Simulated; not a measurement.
# VRhO4: a trial structure relaxed, part 2 of 3

Aim: relax VRhO4 from this start, BPO4 type (I-4, No. 82), and see where it ends.

DFT PBE, scalar-relativistic, plane waves, PAW.

### 3 Rough relaxation on the coarse mesh

input.yaml reads:

```yaml
crystal:
  lattice:
    - [-2.2433516716, 2.2433516716, 3.4385630423]
    - [2.2433516716, -2.2433516716, 3.4385630423]
    - [2.2433516716, 2.2433516716, -3.4385630423]
  atoms:
    - { symbol: V, position: [0.75, 0.25, 0.5] }
    - { symbol: Rh, position: [0.0, 0.0, 0.0] }
    - { symbol: O, position: [0.391, 0.269, 0.398] }
    - { symbol: O, position: [0.731, 0.129, 0.122] }
    - { symbol: O, position: [0.871, 0.993, 0.602] }
    - { symbol: O, position: [0.007, 0.609, 0.878] }
basis:
  ecutwfc: 420
kpoints:
  mp_grid: { grid: [6, 6, 6] }
hamiltonian:
  xc: pbe
scf:
  occupations: { method: gaussian, width: 0.1 }
  lower_state_search: "off"
output:
  forces: true
  stress: true
  eigenvalues: true
relax:
  adjacent_minimum: "off"
  f_tol: 0.04
  max_steps: 70
  cell: { stress_tol: 0.4 }
```

On the command line:

```sh
$ dft run input.yaml --threads 1 --pin off --max-ram 2560MiB --backend cpu --events-out ev --progress --plain --runs-dir out
```

Log:

```text
Warning: RAYON_NUM_THREADS=1 ignored (pool sized by the plan → 1); use --threads N
Engine: dft, aarch64-unknown-linux-gnu
Pseudopotentials: kind: paw
Pseudopotential: V, paw, valence charge 13, recommended cutoff 420 eV (normal), V.paw
Pseudopotential: Rh, paw, valence charge 17, recommended cutoff 420 eV (normal), Rh.paw
Pseudopotential: O, paw, valence charge 6, recommended cutoff 420 eV (normal), O.paw
Functional definition: PBE
  parameter kappa = 0.804
  parameter beta = 0.06672455060314922
  exchange = pbe_x(kappa = kappa, mu = beta*pi^2/3)
  correlation = pbe_c(beta = beta)
Crystal: 6 atoms, lattice volume = 69.220 Å³
Basis set: ecut = 420 eV, 1339 PW (Γ), exchange–correlation on 64×64×64 points (8 copies of the dense FFT grid, shifted against one another)
Bands: 33, of which v1, the nominal top of the filled ones, is band 27 counted from 1 (26 counted from 0)
Symmetry: 4 space group operations
Space group: I-4 (ITA 82), of the structure as read, at distance tolerance 4.1e-5 Å
k-points: 36 of 216 (time reversal used)
Non-local potential: V, projectors of the file, l = 0: 3, l = 1: 2, l = 2: 3, l = 3: 1
Non-local potential: Rh, projectors of the file, l = 0: 3, l = 1: 2, l = 2: 2, l = 3: 1
Non-local potential: O, projectors of the file, l = 0: 2, l = 1: 2, l = 2: 1
PAW form: soft (Blöchl's): semilocal exchange-correlation on the pseudo side does not see the compensation charge
PAW one-centre angular grid: V, 590 points (default); XC on 64 Gauss nodes
PAW one-centre angular grid: Rh, 590 points (default); XC on 64 Gauss nodes
PAW one-centre angular grid: O, 110 points (default); XC on 64 Gauss nodes
Initial density: superposition of atomic densities (neutral atoms: chi_scale 0, normalization atom), corrected by the library's trained network
Initial wavefunctions: pseudopotential atomic-orbital guess
Functional: x = pbe(κ = 0.804, μ = 0.2195149727645171), c = pbe(β = 0.06672455060314922)
SCF iter   1: F=—  HF=-11567.128835 eV  |F-HF|=—  |Δ(HF+E_count)|=         —  Δρ=2.26e-2  dr2=1.85e-1  ethr=1.77e-3  ⟨swp⟩=5.8  Hψ=4852  notcnv=0
preconditioner: auto → LDOS  [metal: Δε(μ)=0.015 eV  Ē_g=13.167 eV  σ=0.100 eV  W_gap=0.09  n_scr=14 (ndim 8)  ℏωp=27.5 eV  f_vac=0.234  D(μ)=1.91/eV (n_scr^D=14)  β→1.0]
SCF iter   2: F=—  HF=-11567.105387 eV  |F-HF|=—  |Δ(HF+E_count)|=   2.34e-2  Δρ=9.06e-3  dr2=3.03e-2  ethr=3.43e-4  ⟨swp⟩=2.0  Hψ=2443  notcnv=0  defer=41
SCF iter   3: F=—  HF=-11567.096635 eV  |F-HF|=—  |Δ(HF+E_count)|=   8.75e-3  Δρ=2.80e-3  dr2=4.65e-3  ethr=5.61e-5  ⟨swp⟩=2.0  Hψ=2258  notcnv=0  defer=41
SCF iter   4: F=—  HF=-11567.096071 eV  |F-HF|=—  |Δ(HF+E_count)|=   5.64e-4  Δρ=8.10e-4  dr2=4.38e-4  ethr=8.61e-6  ⟨swp⟩=2.4  Hψ=1705  notcnv=0  defer=41
SCF iter   5: F=—  HF=-11567.096019 eV  |F-HF|=—  |Δ(HF+E_count)|=   5.20e-5  Δρ=1.82e-4  dr2=2.78e-5  ethr=8.11e-7  ⟨swp⟩=2.5  Hψ=1768  notcnv=0  defer=41
SCF iter   6: F=—  HF=-11567.096025 eV  |F-HF|=—  |Δ(HF+E_count)|=   6.53e-6  Δρ=3.39e-5  dr2=8.02e-7  ethr=5.16e-8  ⟨swp⟩=2.4  Hψ=1585  notcnv=0  defer=41
SCF iter   7: F=-11567.096025 eV  HF=-11567.096025 eV  |F-HF|=1.06e-8  |Δ(HF+E_count)|=   3.25e-8  Δρ=6.25e-6  dr2=2.24e-8  ethr=1.85e-10  ⟨swp⟩=9.8  Hψ=5368  notcnv=0
SCF 1 converged in 7 iterations: F = -11567.096025 eV  dr2 = 2.24e-8
relax step   1: F+E_penalty+E_count = -11567.09602513 eV  Δ(F+E_penalty+E_count) = +0.000e0 eV  max|allowed force component| = 1.311e1 eV/Å  Δτ_max = 0.0000 Å  P = +168.055 GPa  Ω = 69.220 Å³  (7 SCF iters, dr2 threshold 1.00e-7 eV, accepted)
[... from here on, the SCF cycles and remarks between the steps are left out ...]
relax step   2: F+E_penalty+E_count = -11576.89532694 eV  Δ(F+E_penalty+E_count) = -9.799e0 eV  max|allowed force component| = 7.225e0 eV/Å  Δτ_max = 0.0671 Å  P = +79.164 GPa  Ω = 78.876 Å³  energy of the carried Pulay correction = -4.243e-2 eV  (8 SCF iters, dr2 threshold 6.00e-7 eV, accepted)
relax step   3: F+E_penalty+E_count = -11581.94336644 eV  Δ(F+E_penalty+E_count) = -5.048e0 eV  max|allowed force component| = 1.850e0 eV/Å  Δτ_max = 0.1612 Å  P = +17.469 GPa  Ω = 86.235 Å³  energy of the carried Pulay correction = -7.125e-2 eV  (7 SCF iters, dr2 threshold 6.00e-7 eV, accepted)
relax step   4: F+E_penalty+E_count = -11582.43734219 eV  Δ(F+E_penalty+E_count) = -4.940e-1 eV  max|allowed force component| = 3.856e-1 eV/Å  Δτ_max = 0.0925 Å  P = +1.698 GPa  Ω = 87.345 Å³  energy of the carried Pulay correction = -7.537e-2 eV  (7 SCF iters, dr2 threshold 6.00e-7 eV, accepted)
relax step   5: F+E_penalty+E_count = -11582.50467338 eV  Δ(F+E_penalty+E_count) = -6.733e-2 eV  max|allowed force component| = 2.384e-1 eV/Å  Δτ_max = 0.0507 Å  P = -0.459 GPa  Ω = 88.083 Å³  energy of the carried Pulay correction = -7.807e-2 eV  (7 SCF iters, dr2 threshold 6.00e-7 eV, accepted)
relax step   6: F+E_penalty+E_count = -11582.54857286 eV  Δ(F+E_penalty+E_count) = -4.390e-2 eV  max|allowed force component| = 1.311e-1 eV/Å  Δτ_max = 0.0700 Å  P = -0.590 GPa  Ω = 87.766 Å³  energy of the carried Pulay correction = -7.691e-2 eV  (7 SCF iters, dr2 threshold 6.00e-7 eV, accepted)
relax step   7: F+E_penalty+E_count = -11582.56460678 eV  Δ(F+E_penalty+E_count) = -1.603e-2 eV  max|allowed force component| = 1.496e-2 eV/Å  Δτ_max = 0.0342 Å  P = +0.209 GPa  Ω = 86.178 Å³  energy of the carried Pulay correction = -7.104e-2 eV  (7 SCF iters, dr2 threshold 6.00e-7 eV, accepted)
relax step   8: F+E_penalty+E_count = -11582.84245313 eV  Δ(F+E_penalty+E_count) = -2.778e-1 eV  max|allowed force component| = 1.776e-2 eV/Å  Δτ_max = 0.0000 Å  P = +4.475 GPa  Ω = 86.178 Å³  stress off target by 5.65e0 GPa  SCF on the basis re-selected at this cell (its energy is not comparable with the rows above)  (8 SCF iters)
relax step   9: F+E_penalty+E_count = -11582.99425789 eV  Δ(F+E_penalty+E_count) = -1.518e-1 eV  max|allowed force component| = 1.001e-1 eV/Å  Δτ_max = 0.0817 Å  P = +2.433 GPa  Ω = 90.869 Å³  energy of the carried Pulay correction = -2.117e-2 eV  (7 SCF iters, dr2 threshold 6.00e-7 eV, accepted)
relax step  10: F+E_penalty+E_count = -11583.05247525 eV  Δ(F+E_penalty+E_count) = -5.822e-2 eV  max|allowed force component| = 1.466e-1 eV/Å  Δτ_max = 0.0993 Å  P = +0.790 GPa  Ω = 96.342 Å³  energy of the carried Pulay correction = -5.935e-2 eV  (8 SCF iters, dr2 threshold 6.00e-7 eV, accepted)
relax step  11: F+E_penalty+E_count = -11583.02808373 eV  Δ(F+E_penalty+E_count) = +2.439e-2 eV  max|allowed force component| = 2.290e-1 eV/Å  Δτ_max = 0.0696 Å  P = -1.667 GPa  Ω = 100.180 Å³  energy of the carried Pulay correction = -8.988e-2 eV  (7 SCF iters, dr2 threshold 6.00e-7 eV, accepted)
relax step  12: F+E_penalty+E_count = -11583.06399129 eV  Δ(F+E_penalty+E_count) = -3.591e-2 eV  max|allowed force component| = 3.508e-2 eV/Å  Δτ_max = 0.0264 Å  P = +0.446 GPa  Ω = 97.305 Å³  energy of the carried Pulay correction = -6.710e-2 eV  (7 SCF iters, dr2 threshold 6.00e-7 eV, accepted)
relax step  13: F+E_penalty+E_count = -11583.06720726 eV  Δ(F+E_penalty+E_count) = -3.216e-3 eV  max|allowed force component| = 5.006e-2 eV/Å  Δτ_max = 0.0469 Å  P = -0.565 GPa  Ω = 97.214 Å³  energy of the carried Pulay correction = -6.629e-2 eV  (7 SCF iters, dr2 threshold 6.00e-7 eV, accepted)
relax step  14: F+E_penalty+E_count = -11583.07018971 eV  Δ(F+E_penalty+E_count) = -2.982e-3 eV  max|allowed force component| = 4.752e-3 eV/Å  Δτ_max = 0.0049 Å  P = -0.044 GPa  Ω = 96.946 Å³  energy of the carried Pulay correction = -6.411e-2 eV  (6 SCF iters, dr2 threshold 6.00e-7 eV, accepted)
relax step  15: F+E_penalty+E_count = -11583.27490590 eV  Δ(F+E_penalty+E_count) = -2.047e-1 eV  max|allowed force component| = 7.233e-3 eV/Å  Δτ_max = 0.0000 Å  P = +1.883 GPa  Ω = 96.946 Å³  stress off target by 3.05e0 GPa  SCF on the basis re-selected at this cell (its energy is not comparable with the rows above)  (8 SCF iters)
relax step  16: F+E_penalty+E_count = -11583.40557572 eV  Δ(F+E_penalty+E_count) = -1.307e-1 eV  max|allowed force component| = 3.408e-2 eV/Å  Δτ_max = 0.1316 Å  P = +2.322 GPa  Ω = 97.889 Å³  energy of the carried Pulay correction = -3.337e-3 eV  (8 SCF iters, dr2 threshold 6.00e-7 eV, accepted)
relax step  17: F+E_penalty+E_count = -11583.51567403 eV  Δ(F+E_penalty+E_count) = -1.101e-1 eV  max|allowed force component| = 7.312e-2 eV/Å  Δτ_max = 0.0993 Å  P = +0.617 GPa  Ω = 102.014 Å³  energy of the carried Pulay correction = -2.071e-2 eV  (8 SCF iters, dr2 threshold 6.00e-7 eV, accepted)
relax step  18: F+E_penalty+E_count = -11583.54100779 eV  Δ(F+E_penalty+E_count) = -2.533e-2 eV  max|allowed force component| = 1.258e-1 eV/Å  Δτ_max = 0.1157 Å  P = -1.423 GPa  Ω = 106.937 Å³  energy of the carried Pulay correction = -4.995e-2 eV  (7 SCF iters, dr2 threshold 6.00e-7 eV, accepted)
relax step  19: F+E_penalty+E_count = -11583.53624753 eV  Δ(F+E_penalty+E_count) = +4.760e-3 eV  max|allowed force component| = 6.282e-1 eV/Å  Δτ_max = 0.0568 Å  P = -0.084 GPa  Ω = 104.959 Å³  energy of the carried Pulay correction = -3.700e-2 eV  (8 SCF iters, dr2 threshold 6.00e-7 eV, rejected (line search))
relax step  20: F+E_penalty+E_count = -11583.55251216 eV  Δ(F+E_penalty+E_count) = -1.150e-2 eV  max|allowed force component| = 7.139e-2 eV/Å  Δτ_max = 0.0159 Å  P = +0.244 GPa  Ω = 106.265 Å³  energy of the carried Pulay correction = -4.534e-2 eV  (9 SCF iters, accepted)
relax step  21: F+E_penalty+E_count = -11583.54665489 eV  Δ(F+E_penalty+E_count) = +5.857e-3 eV  max|allowed force component| = 3.375e-2 eV/Å  Δτ_max = 0.0128 Å  P = +0.106 GPa  Ω = 107.269 Å³  energy of the carried Pulay correction = -5.232e-2 eV  (7 SCF iters, dr2 threshold 3.19e-7 eV, accepted)
relax step  22: F+E_penalty+E_count = -11583.74798395 eV  Δ(F+E_penalty+E_count) = -2.013e-1 eV  max|allowed force component| = 3.745e-2 eV/Å  Δτ_max = 0.0000 Å  P = +1.817 GPa  Ω = 107.269 Å³  stress off target by 2.90e0 GPa  SCF on the basis re-selected at this cell (its energy is not comparable with the rows above)  (9 SCF iters)
relax step  23: F+E_penalty+E_count = -11583.84305775 eV  Δ(F+E_penalty+E_count) = -9.507e-2 eV  max|allowed force component| = 3.421e-2 eV/Å  Δτ_max = 0.1066 Å  P = +1.223 GPa  Ω = 108.092 Å³  energy of the carried Pulay correction = -2.874e-3 eV  (8 SCF iters, dr2 threshold 6.00e-7 eV, accepted)
relax step  24: F+E_penalty+E_count = -11583.88688845 eV  Δ(F+E_penalty+E_count) = -4.383e-2 eV  max|allowed force component| = 7.548e-2 eV/Å  Δτ_max = 0.1145 Å  P = +0.094 GPa  Ω = 108.698 Å³  energy of the carried Pulay correction = -5.124e-3 eV  (8 SCF iters, dr2 threshold 6.00e-7 eV, accepted)
relax step  25: F+E_penalty+E_count = -11583.88748064 eV  Δ(F+E_penalty+E_count) = -5.922e-4 eV  max|allowed force component| = 7.418e-2 eV/Å  Δτ_max = 0.0022 Å  P = +0.101 GPa  Ω = 108.613 Å³  energy of the carried Pulay correction = -4.856e-3 eV  (6 SCF iters, dr2 threshold 3.56e-7 eV, accepted)
relax step  26: F+E_penalty+E_count = -11583.86384084 eV  Δ(F+E_penalty+E_count) = +2.364e-2 eV  max|allowed force component| = 2.811e-1 eV/Å  Δτ_max = 0.0926 Å  P = -2.611 GPa  Ω = 111.302 Å³  energy of the carried Pulay correction = -1.461e-2 eV  (8 SCF iters, dr2 threshold 3.44e-7 eV, rejected (line search))
relax step  27: F+E_penalty+E_count = -11583.89315404 eV  Δ(F+E_penalty+E_count) = -5.673e-3 eV  max|allowed force component| = 2.316e-2 eV/Å  Δτ_max = 0.0451 Å  P = +0.225 GPa  Ω = 108.559 Å³  energy of the carried Pulay correction = -4.738e-3 eV  (9 SCF iters, accepted)
relax step  28: F+E_penalty+E_count = -11583.89016454 eV  Δ(F+E_penalty+E_count) = +2.989e-3 eV  max|allowed force component| = 6.011e-2 eV/Å  Δτ_max = 0.0661 Å  P = -0.866 GPa  Ω = 109.816 Å³  energy of the carried Pulay correction = -9.037e-3 eV  (9 SCF iters, accepted)
relax step  29: F+E_penalty+E_count = -11583.89328608 eV  Δ(F+E_penalty+E_count) = -3.122e-3 eV  max|allowed force component| = 4.591e-3 eV/Å  Δτ_max = 0.0158 Å  P = -0.009 GPa  Ω = 109.638 Å³  energy of the carried Pulay correction = -8.372e-3 eV  (7 SCF iters, dr2 threshold 6.00e-7 eV, accepted)
relax step  30: F+E_penalty+E_count = -11583.93551725 eV  Δ(F+E_penalty+E_count) = -4.223e-2 eV  max|allowed force component| = 4.286e-3 eV/Å  Δτ_max = 0.0000 Å  P = +0.435 GPa  Ω = 109.638 Å³  stress off target by 7.79e-1 GPa  SCF on the basis re-selected at this cell (its energy is not comparable with the rows above)  (6 SCF iters)
relax step  31: F+E_penalty+E_count = -11583.94593262 eV  Δ(F+E_penalty+E_count) = -1.042e-2 eV  max|allowed force component| = 8.997e-2 eV/Å  Δτ_max = 0.0225 Å  P = +0.093 GPa  Ω = 107.497 Å³  energy of the carried Pulay correction = +5.544e-3 eV  (7 SCF iters, dr2 threshold 6.00e-7 eV, accepted)
relax step  32: F+E_penalty+E_count = -11583.94605314 eV  Δ(F+E_penalty+E_count) = -1.205e-4 eV  max|allowed force component| = 5.746e-4 eV/Å  Δτ_max = 0.0049 Å  P = +0.000 GPa  Ω = 107.634 Å³  energy of the carried Pulay correction = +5.211e-3 eV  (5 SCF iters, dr2 threshold 5.06e-7 eV, accepted)
relax step  33: F+E_penalty+E_count = -11583.94231375 eV  Δ(F+E_penalty+E_count) = +3.739e-3 eV  max|allowed force component| = 6.368e-4 eV/Å  Δτ_max = 0.0000 Å  P = +0.009 GPa  Ω = 107.634 Å³  stress off target by 1.05e-1 GPa  SCF on the basis re-selected at this cell (its energy is not comparable with the rows above)  (7 SCF iters)
basis re-selected at this cell: Δ(F+E_penalty+E_count) = +3.739e-3 eV, ΔP = +0.009 GPa vs the last step (what re-selecting the basis moved, of the pressure what is left beyond the Pulay correction that the steps carried, after the strain that the cell walked since its last selection, with what the two solves' SCF thresholds leave and, on support functions, any second-order correction that the steps lacked; it is no measure of the basis error at this ecutwfc). This SCF's stress stands 1.05e-1 GPa from its target on what of the cell is left free (relax.cell.stress_tol is 4.00e-1 GPa) and its largest allowed force component is 6.37e-4 eV/Å (relax.f_tol is 4.00e-2 eV/Å): within both
SCF converged after 7 iterations
Free energy (F): -11583.942314 eV
Harris-Foulkes:  -11583.942314 eV  (|F-HF|=3.13e-10)
Internal energy: -11583.909325 eV  (E = F + TS)
E sigma→0 (E₀):  -11583.925820 eV
Entropy (-TS):   -0.032988 eV (-5.498 meV/atom)
Fermi energy:    3.717084 eV
--- Per-component energies (eV) ---
  E_band       = -846.335500
  E_kinetic    = 1597.734462
  E_local      = -7203.677389  (includes V_loc(G=0)·N_el)
  E_nonlocal   = 496.505104
  E_hartree    = 2839.608743
  E_xc         = -640.793860
  E_vxc        = -811.209915  (∫ρ·V_xc dr)
  E_paw        = -5327.614037  (= ΣΔE_a)
  E_vpaw       = -604.916499  (= ΣTr[D̂ρ^β])
  E_aug_tail   = 0.010579  (compensation charges beyond the density's cutoff)
  E_ewald      = -3345.682928
  E_smearing   = -0.032988  (= −TS)
  E_closure    = -0.000000  (closes the sum)
  Σ components = -11583.942314   (vs F -11583.942314, Δ=0.00e0)
--- Forces (eV/Å), atoms counted from 1 ---
  atom   1  V     -0.00000000     0.00000000     0.00000000
  atom   2  Rh    -0.00000000     0.00000000     0.00000000
  atom   3  O     -0.00021735     0.00004049    -0.00063682
  atom   4  O      0.00004049     0.00021735     0.00063682
  atom   5  O      0.00021735    -0.00004049    -0.00063682
  atom   6  O     -0.00004049    -0.00021735     0.00063682
  max |Σ_I F_I| component: 9.71e-17 eV/Å
--- Stress (GPa, compression-positive) ---
        0.066773      -0.000000       0.000000
        0.000000       0.066773       0.000000
        0.000000       0.000000      -0.105136
  P = ⅓ Tr σ = 0.0095 GPa (0.095 kbar)
--- Band table (eV; the first three rows and the last of 36) ---
  k-point 0: bands = ["-75.2307", "-61.0602", "-43.4226", "-43.4226", "-42.4888", "-35.0404", "-34.9909", "-34.9909", "-14.8024", "-14.1201", "-13.8525", "-13.8525", "-2.7811", "-2.4222", "-1.8924", "-0.9181", "-0.9181", "-0.2765", "-0.2007", "-0.2007", "0.0259", "0.9436", "0.9436", "2.3951", "2.6716", "2.9235", "3.9118", "3.9118", "6.0640", "6.2474", "6.6250", "7.8104", "7.8104"]
[... 3 lines left out ...]
--- Relaxed structure (28 steps of the walk, 26 accepted, 5 SCFs on fresh bases) ---
  F+E_penalty+E_count = -11583.94231375 eV   max|allowed force component| = 6.368e-4 eV/Å   (the final SCF, on the basis selected at the relaxed cell)
  cell:  # Å, volume = 107.6345 Å³
    - [-3.280461044650669, 3.280461044650669, 2.500469445288364]
    - [3.280461044650669, -3.280461044650669, 2.500469445288364]
    - [3.280461044650669, 3.280461044650669, -2.500469445288364]
  atoms:
    - { symbol: V, position: [0.7499999999999999, 0.24999999999999997, 0.49999999999999994] }
    - { symbol: Rh, position: [-6.760510780551262e-19, 1.2269256634902192e-18, -6.262706525085789e-19] }
    - { symbol: O, position: [0.3337156751526369, 0.045994373272781455, 0.28809188170105016] }
    - { symbol: O, position: [0.9540056267272188, 0.24209750842826872, 0.2877213018798554] }
    - { symbol: O, position: [0.7579024915717312, 1.0456237934515864, 0.7119081182989498] }
    - { symbol: O, position: [-0.04562379345158669, 0.6662843248473631, 0.7122786981201444] }
```

It took 6 min on 1 thread of Arm Neoverse V2, shared host; peak memory 0.42 GiB.

The steps of the relaxation:

| step | energy from step 1 (eV/cell) | largest force component (eV/Å) | pressure (GPa) | volume (Å³) |
| --- | --- | --- | --- | --- |
| 1 | 0.0000 | 13.1142 | 168.05 | 69.22 |
| 2 | -9.7993 | 7.2248 | 79.16 | 78.88 |
| 3 | -14.8473 | 1.8502 | 17.47 | 86.24 |
| 4 | -15.3413 | 0.3856 | 1.70 | 87.35 |
| 5 | -15.4086 | 0.2384 | -0.46 | 88.08 |
| 6 | -15.4525 | 0.1311 | -0.59 | 87.77 |
| 7 | -15.4686 | 0.0150 | 0.21 | 86.18 |
| 8 | -15.7464 | 0.0178 | 4.47 | 86.18 |
| 9 | -15.8982 | 0.1001 | 2.43 | 90.87 |
| 10 | -15.9564 | 0.1466 | 0.79 | 96.34 |
| 11 | -15.9321 | 0.2290 | -1.67 | 100.18 |
| 12 | -15.9680 | 0.0351 | 0.45 | 97.30 |
| 13 | -15.9712 | 0.0501 | -0.57 | 97.21 |
| 14 | -15.9742 | 0.0048 | -0.04 | 96.95 |
| 15 | -16.1789 | 0.0072 | 1.88 | 96.95 |
| 16 | -16.3096 | 0.0341 | 2.32 | 97.89 |
| 17 | -16.4196 | 0.0731 | 0.62 | 102.01 |
| 18 | -16.4450 | 0.1258 | -1.42 | 106.94 |
| 19 | -16.4402 | 0.6282 | -0.08 | 104.96 |
| 20 | -16.4565 | 0.0714 | 0.24 | 106.26 |
| 21 | -16.4506 | 0.0338 | 0.11 | 107.27 |
| 22 | -16.6520 | 0.0375 | 1.82 | 107.27 |
| 23 | -16.7470 | 0.0342 | 1.22 | 108.09 |
| 24 | -16.7909 | 0.0755 | 0.09 | 108.70 |
| 25 | -16.7915 | 0.0742 | 0.10 | 108.61 |
| 26 | -16.7678 | 0.2811 | -2.61 | 111.30 |
| 27 | -16.7971 | 0.0232 | 0.23 | 108.56 |
| 28 | -16.7941 | 0.0601 | -0.87 | 109.82 |
| 29 | -16.7973 | 0.0046 | -0.01 | 109.64 |
| 30 | -16.8395 | 0.0043 | 0.43 | 109.64 |
| 31 | -16.8499 | 0.0900 | 0.09 | 107.50 |
| 32 | -16.8500 | 0.0006 | 0.00 | 107.63 |
| 33 | -16.8463 | 0.0006 | 0.01 | 107.63 |

Step 1 is the start. Steps 8, 15, 22, 30, 33 each repeat the geometry before them on a plane-wave basis chosen anew, so the energy can jump there without any move. Steps 19, 26 were tried and not accepted. The walk judges its steps with a correction for the finite basis (Pulay term) that this column leaves out, so accepted steps can climb here and lower ones be refused.

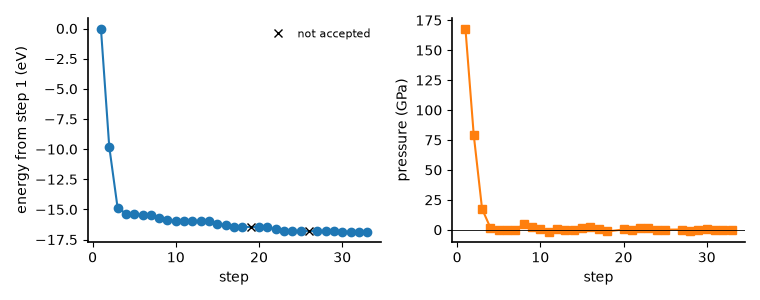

Energy and pressure along the relaxation.

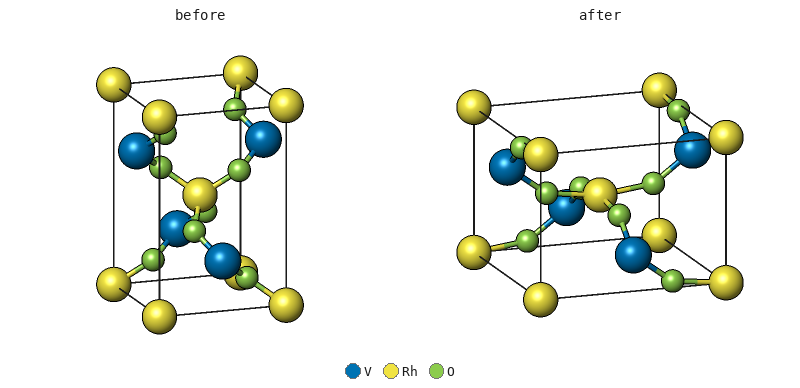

The structure before (left) and after (right) the relaxation, drawn at the same scale.

Lengths and angles in the start's conventional setting:

|  | before | after | change |
| --- | --- | --- | --- |
| a (Å) | 4.487 | 6.561 | +46.2 % |
| b (Å) | 4.487 | 6.561 | +46.2 % |
| c (Å) | 6.877 | 5.001 | -27.3 % |
| volume (Å³/atom) | 11.54 | 17.94 | +55.5 % |
| shortest distance (Å) | 1.487 | 1.726 | +16.0 % |
| space group (0.01 Å) | I-4 | I-4m2 | changed |

The run keeps the 4 symmetry operations of the start, so it could not have lowered the symmetry.

(Continued in part 3 of 3.)
